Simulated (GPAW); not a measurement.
## CrO2: optical spectrum from first principles

Aim: the dielectric function of CrO2, and the optical constants that follow from it.

Method: DFT, PBE, plane-wave PAW (GPAW data sets), scalar-relativistic, RPA, optical limit, in GPAW 26.7.0.

## 1. Set-up

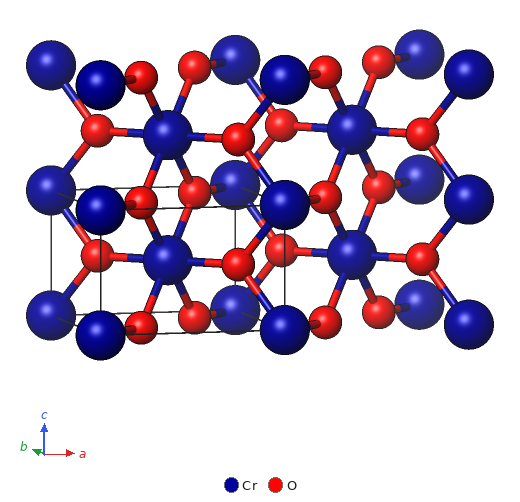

Start, viewed slightly off an axis; chromium blue, oxygen red. 2×1×2 cells are drawn. Some periodic images of atoms are drawn too.

Structure file:

```cif
data_structure
_symmetry_space_group_name_H-M 'P 1'
_symmetry_Int_Tables_number 1
_cell_length_a 4.4210
_cell_length_b 4.4210
_cell_length_c 2.9170
_cell_angle_alpha 90.000
_cell_angle_beta 90.000
_cell_angle_gamma 90.000
_cell_volume 57.01
loop_
_atom_site_label
_atom_site_type_symbol
_atom_site_fract_x
_atom_site_fract_y
_atom_site_fract_z
_atom_site_occupancy
Cr1 Cr 0.50000 0.50000 0.50000 1
Cr2 Cr 0.00000 0.00000 0.00000 1
O3 O 0.80100 0.19900 0.50000 1
O4 O 0.69900 0.69900 0.00000 1
O5 O 0.19900 0.80100 0.50000 1
O6 O 0.30100 0.30100 0.00000 1
```

## 2. Ground state

First the ground state: is it a metal or has it a gap?

This step: DFT, PBE, plane-wave PAW (GPAW data sets), scalar-relativistic, ground state (GPAW 26.7.0).

The input, gs.py:

```python
from ase import Atoms
from ase.dft.bandgap import bandgap
from gpaw import GPAW, PW, FermiDirac

atoms = Atoms(['Cr', 'Cr', 'O', 'O', 'O', 'O'],
              cell=[[4.42100000, 0.00000000, 0.00000000],
                    [0.00000000, 4.42100000, 0.00000000],
                    [0.00000000, 0.00000000, 2.91700000]],
              scaled_positions=[[0.50000000, 0.50000000, 0.50000000],
                                [0.00000000, 0.00000000, 0.00000000],
                                [0.80100000, 0.19900000, 0.50000000],
                                [0.69900000, 0.69900000, 0.00000000],
                                [0.19900000, 0.80100000, 0.50000000],
                                [0.30100000, 0.30100000, 0.00000000]],
              pbc=[True, True, True])
atoms.set_initial_magnetic_moments([3.0, 3.0, 0.0, 0.0, 0.0, 0.0])
atoms.calc = GPAW(mode=PW(500), xc='PBE', kpts={'size': (5, 5, 8), 'gamma': True},
                  occupations=FermiDirac(0.05), maxiter=150, txt='gs.txt')
print('energy (eV)', atoms.get_potential_energy())
print('Fermi level (eV)', atoms.calc.get_fermi_level())
print('valence electrons', atoms.calc.get_number_of_electrons())
print('gap (eV)', bandgap(atoms.calc, output=None)[0])
print('direct gap (eV)', bandgap(atoms.calc, direct=True, output=None)[0])
print('moments', atoms.get_magnetic_moments().round(3).tolist())
atoms.calc.write('gs.gpw')
```

On the command line:

```
$ OMP_NUM_THREADS=1 python gs.py
```

Numbers of over 12 decimals in the logs are rounded to 6 here.

The log of the run:

```text
__  _  _
 | _ |_)|_||  |
 |__||  | ||/\| - 26.7.0

Versions:
  Python: 3.12.14
  ASE:    3.29.0
  Numpy:  2.5.5
  Scipy:  1.18.1
  Libxc:  7.0.0

Input parameters:
  mode=PW(ecut=500.0),
  kpts=MonkhorstPack(size=(5, 5, 8), gamma=True),
  maxiter=150,
  occupations=Occupations(name='fermi-dirac', width=0.05, fixmagmom=False),
  xc=XC(name='PBE')

Diagonalizing LCAO Hamiltonian
Converting LCAO to pw mode
    .----------.
   /|          |
  / |          |
 *  | O Cr     |
 |  .-----O----.
 | /       O  /
 |/  O       /
 Cr---------*

Atoms  # Å, Bohr magnetons
|   | symbol |        x |        y |        z |    initial magnetic moments |
| 0 |     Cr | 2.210500 | 2.210500 | 1.458500 | ( 0.0000,  0.0000,  3.0000) |
| 1 |     Cr | 0.000000 | 0.000000 | 0.000000 | ( 0.0000,  0.0000,  3.0000) |
| 2 |      O | 3.541221 | 0.879779 | 1.458500 | ( 0.0000,  0.0000,  0.0000) |
| 3 |      O | 3.090279 | 3.090279 | 0.000000 | ( 0.0000,  0.0000,  0.0000) |
| 4 |      O | 0.879779 | 3.541221 | 1.458500 | ( 0.0000,  0.0000,  0.0000) |
| 5 |      O | 1.330721 | 1.330721 | 0.000000 | ( 0.0000,  0.0000,  0.0000) |

Unit cell  # Å
| periodic |        x |        y |        z |  lengths |    angles |
|      yes | 4.421000 | 0.000000 | 0.000000 | 4.421000 | 90.000000 |
|      yes | 0.000000 | 4.421000 | 0.000000 | 4.421000 | 90.000000 |
|      yes | 0.000000 | 0.000000 | 2.917000 | 2.917000 | 90.000000 |

Number of symmetries: 8
Symmetry operations  # r_c * U_cc + t_c -> r_c
|   | kind |            matrix            |
| 0 |  E   |  1, 0, 0,  0, 1, 0,  0, 0, 1 |
| 1 |  σ   |  1, 0, 0,  0, 1, 0,  0, 0,-1 |
| 2 |  σ   |  0, 1, 0,  1, 0, 0,  0, 0, 1 |
| 3 |  C2  |  0, 1, 0,  1, 0, 0,  0, 0,-1 |
| 4 |  σ   |  0,-1, 0, -1, 0, 0,  0, 0, 1 |
| 5 |  C2  |  0,-1, 0, -1, 0, 0,  0, 0,-1 |
| 6 |  C2  | -1, 0, 0,  0,-1, 0,  0, 0, 1 |
| 7 |  i   | -1, 0, 0,  0,-1, 0,  0, 0,-1 |

BZ-sampling:
  Number of BZ points: 200
  Number of IBZ points: 45

  Monkhorst-Pack size: [5, 5, 8]
  Monkhorst-Pack shift: [0.0, 0.0, 0.0625]

K-points  # in reciprocal-cell coordinates
|     |                                coordinates |     weight |
|   0 | (  0.00000000,   0.00000000,   0.00000000) | 0.00500000 |
|   1 | (  0.00000000,   0.00000000,   0.12500000) | 0.01000000 |
|   2 | (  0.00000000,   0.00000000,   0.25000000) | 0.01000000 |
|   3 | (  0.00000000,   0.00000000,   0.37500000) | 0.01000000 |
|   4 | (  0.00000000,   0.00000000,   0.50000000) | 0.00500000 |
|   5 | (  0.20000000,  -0.20000000,   0.00000000) | 0.01000000 |
|   6 | (  0.20000000,  -0.20000000,   0.12500000) | 0.02000000 |
|   7 | (  0.20000000,  -0.20000000,   0.25000000) | 0.02000000 |
|   8 | (  0.20000000,  -0.20000000,   0.37500000) | 0.02000000 |
|   9 | (  0.20000000,  -0.20000000,   0.50000000) | 0.01000000 |
| ... |                                            |            |
|  44 | (  0.40000000,   0.40000000,   0.50000000) | 0.01000000 |

Plane wave coefficients: 1462
Cutoff: 500.0 eV

Spin-components: 2 (collinear spins)
Bands:           30
Projectors:      32
Spin-degeneracy: 1
Datatype:        complex128

Parallelization:
  kpt:    1
  domain: 1
  band:   1

Density:
  Valence electrons: 36.0
  Components: 2
  Grid points: [24 24 16]
  Charge: 0.0  # |e|

Potential:
  Grid points: [24 24 16]

species:
  Cr:
    name:    Chromium
    id:
    Z:       24.0
    valence: 6
    core:    18
    charge:  0.0  # [|e|]
    compensation charges:
      type: gauss
      rc: 0.35  # [Å]
      lmax: 2
    cutoffs:
      filter: 2.14  # [Å]
      core: 3.04  # [Å]
    projectors
    | kind |    occ | energy [eV] | rcut [Å] |
    |   4s |  1.000 |      -4.007 |    1.164 |
    |   4p |  0.000 |      -0.989 |    1.217 |
    |   3d |  5.000 |      -2.913 |    1.111 |
    |    s |        |      23.205 |    1.164 |
    |    p |        |      26.223 |    1.217 |
    |    d |        |      24.299 |    1.111 |

    Using partial waves for Cr as LCAO basis

  O:
    name:    Oxygen
    id:
    Z:       8.0
    valence: 6
    core:    2
    charge:  0.0  # [|e|]
    compensation charges:
      type: gauss
      rc: 0.21  # [Å]
      lmax: 2
    cutoffs:
      filter: 1.17  # [Å]
      core: 0.83  # [Å]
    projectors
    | kind |    occ | energy [eV] | rcut [Å] |
    |   2s |  2.000 |     -23.961 |    0.688 |
    |   2p |  4.000 |      -9.029 |    0.598 |
    |    s |        |       3.251 |    0.688 |
    |    p |        |      18.182 |    0.598 |
    |    d |        |       0.000 |    0.619 |

    Using partial waves for O as LCAO basis

Reference energy: -65328.164104  # eV

eigensolver:
  PPCG
  Converge bands: occupied
  niter=2

density mixing:
  MSR1-Mixer
  Pratt-step length: 0.05
  Maximum mixing coefficient: 0.75
  Old densities: 10
  SVD Regularization: 0.005
  Good broyden scale: 1.0
  Trust region scale: 1.0
  Backstep threshold: 4.0
  History deletion threshold: 6.0
  Fourier metric: weight=20.0, sigma=0.015

occupation numbers:
  Fermi-Dirac:
    width: 0.0500  # eV

poisson solver:
  ecut: 4000.0  # eV

xc functional:
  name: PBE with 2 nearest neighbor stencil

convergence criteria:
- Maximum [total energy] change in last 3 cyles: 0.0005 eV / valence electron
- Maximum integral of absolute [dens]ity change: 0.0001 electrons / valence electron
- Maximum integral of absolute [eigenst]ate change: 4e-08 eV^2 / valence electron
maximum number of iterations: 150

SCF iterations
|iter     |      energy | eigst |  dens |  magmom |
|iter:   1||  -52.593988 | +0.00 |       |  +5.9664|
|iter:   2||  -50.755568 | -1.61 | -0.63 |  +5.8681|
|iter:   3||  -48.686676 | -1.07 | -0.70 |  +5.2096|
|iter:   4||  -48.588836 | -2.05 | -1.01 |  +4.9130|
|iter:   5||  -48.689968 | -2.01 | -1.17 |  +4.3242|
|iter:   6||  -48.720159 | -2.90 | -1.59 |  +4.0178|
|iter:   7||  -48.719168 | -3.60 | -2.20 |  +3.9983|
|iter:   8||  -48.719651c| -4.41 | -2.81 |  +3.9952|
|iter:   9||  -48.719740c| -4.98 | -3.17 |  +4.0004|
|iter:  10||  -48.719706c| -5.75 | -3.15 |  +4.0005|
|iter:  11||  -48.719697c| -6.27 | -3.61 |  +3.9998|
|iter:  12||  -48.719699c| -7.10 | -4.20c|  +4.0000|
|iter:  13||  -48.719699c| -7.58c| -4.44c|  +4.0000|

Converged in 13 steps
SCF loop duration: 80.247 s (6.173 s/step)
Energy contributions relative to reference atoms: (reference = -65328.164104)

Energy contributions:
  Kinetic:         -19.049239
  Coulomb:           2.703619
  Zero:              0.803806
  External:          0.000000
  Xc:              -33.171005
  Entropy:          -0.013761
  Spinorbit:         0.000000
  ----------------------------
  Free energy:     -48.726580
  Extrapolated:    -48.719699

dipole moment: (-11.076558, -11.076558, -23.727522)  # |e|*Ang

Total magnetic moment: (0.000000, 0.000000, 3.999992)

Local magnetic moments
|        x |        y |         z |
| 0.000000 | 0.000000 |  2.059624 |  # Cr   0
| 0.000000 | 0.000000 |  2.059627 |  # Cr   1
| 0.000000 | 0.000000 | -0.058674 |  # O    2
| 0.000000 | 0.000000 | -0.058672 |  # O    3
| 0.000000 | 0.000000 | -0.058674 |  # O    4
| 0.000000 | 0.000000 | -0.058672 |  # O    5

Fermi level: 6.499
Eigenvalues  # (at kpt = [0.000, 0.000, 0.000])
| band index |      eig [eV] | occ [0-1] |      eig [eV] | occ [0-1] |
|          0 |       -13.224 |     1.000 |       -13.273 |     1.000 |
|        ... |               |           |               |           |
|         11 |         3.158 |     1.000 |         3.157 |     1.000 |
|         12 |         4.840 |     1.000 |         4.917 |     1.000 |
|         13 |         4.986 |     1.000 |         5.224 |     1.000 |
|         14 |         5.196 |     1.000 |         5.224 |     1.000 |
|         15 |         5.306 |     1.000 |         5.657 |     1.000 |
|         16 |         5.308 |     1.000 |         7.387 |     0.000 |
|         17 |         5.309 |     1.000 |         7.455 |     0.000 |
|         18 |         5.409 |     1.000 |         7.705 |     0.000 |
|         19 |         5.409 |     1.000 |         7.705 |     0.000 |
|         20 |         5.957 |     1.000 |         7.743 |     0.000 |
|         21 |         7.591 |     0.000 |         9.087 |     0.000 |
|         22 |         7.656 |     0.000 |         9.433 |     0.000 |
|         23 |        10.192 |     0.000 |        11.166 |     0.000 |
|         24 |        10.193 |     0.000 |        11.166 |     0.000 |
|         25 |        11.258 |     0.000 |        12.440 |     0.000 |
|        ... |               |           |               |           |
|         29 |        15.047 |     0.000 |        17.190 |     0.000 |

No gap
No difference between direct/indirect transitions

--- standard output ---
energy (eV) -48.719699
Fermi level (eV) 6.498510
valence electrons 36.0
gap (eV) 0.0
direct gap (eV) 0.0
moments [2.06, 2.06, -0.059, -0.059, -0.059, -0.059]
```

Run time: 84 s. Hardware: 1 thread of Arm Neoverse V2, shared host; peak memory 0.22 GiB.

Read-outs, printed or worked out from the files:

| Quantity | Value |
| --- | --- |
| energy | -48.72 eV |
| Fermi energy | 6.499 eV |
| electrons | 36 |
| site moments | 2.06, 2.06, -0.059, -0.059, -0.059, -0.059 μB |

There are states at the Fermi level within the smearing, so the occupations stay smeared and the carriers get a Drude term.

## 3. Bands for the response

The response needs many more empty bands than the density does.

This step: DFT, PBE, plane-wave PAW (GPAW data sets), scalar-relativistic, bands at fixed density (GPAW 26.7.0).

The input, nscf.py:

```python
from ase.dft.bandgap import bandgap
from gpaw import GPAW, FermiDirac

calc = GPAW('gs.gpw').fixed_density(kpts={'size': (8, 8, 12), 'gamma': True}, nbands=58, convergence={'bands': 52},
                                    occupations=FermiDirac(0.05), txt='nscf.txt')
print('gap (eV)', bandgap(calc, output=None)[0])
print('direct gap (eV)', bandgap(calc, direct=True, output=None)[0])
calc.write('full.gpw', mode='all')
```

On the command line:

```
$ OMP_NUM_THREADS=1 python nscf.py
```

The log of the run:

```text
Diagonalizing LCAO Hamiltonian
Converting LCAO to pw mode
convergence criteria:
- Maximum integral of absolute [eigenst]ate change: 4e-08 eV^2 / valence electron
maximum number of iterations: 150

SCF iterations
|iter     |      energy | eigst |  dens |  magmom |
|iter:   1||             | +3.16 |       |  +4.0000|
|iter:   2||             | +2.30 |       |  +4.0000|
|iter:   3||             | +1.45 |       |  +4.0000|
|iter:   4||             | +0.76 |       |  +4.0000|
|iter:   5||             | -0.82 |       |  +4.0000|
|iter:   6||             | -2.79 |       |  +4.0000|
|iter:   7||             | -4.08 |       |  +4.0000|
|iter:   8||             | -5.22 |       |  +4.0000|
|iter:   9||             | -6.27 |       |  +4.0000|
|iter:  10||             | -7.16 |       |  +4.0000|
|iter:  11||             | -7.63c|       |  +4.0000|
SCF steps: 11
  __  _  _
 | _ |_)|_||  |
 |__||  | ||/\| - 26.7.0

Versions:
  Python: 3.12.14
  ASE:    3.29.0
  Numpy:  2.5.5
  Scipy:  1.18.1
  Libxc:  7.0.0

Input parameters:
  mode=PW(ecut=500.0),
  convergence={'bands': 52},
  gpts=array([24, 24, 16]),
  kpts=MonkhorstPack(size=(8, 8, 12), gamma=True),
  maxiter=150,
  nbands=58,
  occupations=Occupations(name='fermi-dirac', width=0.05, fixmagmom=False),
  parallel={},
  xc=XC(name='PBE')

--- standard output ---
gap (eV) 0.0
direct gap (eV) 0.0
```

Wall time 6.8 min (1 thread); peak memory 0.64 GiB.

(Continued in part 2 of 2.)

[Machine, clock and banner lines and Python warnings are left out of the logs.]

[Logs are printed without paths, hosts, clocks, repeated set-up lines and the standing remarks that a program may print on its own settings, such as how far it seeks lower states.]

[Hosts, paths, dates, database ids (printed as entryN), source tags and the programs' standing remarks are cut or masked in the printed files.]
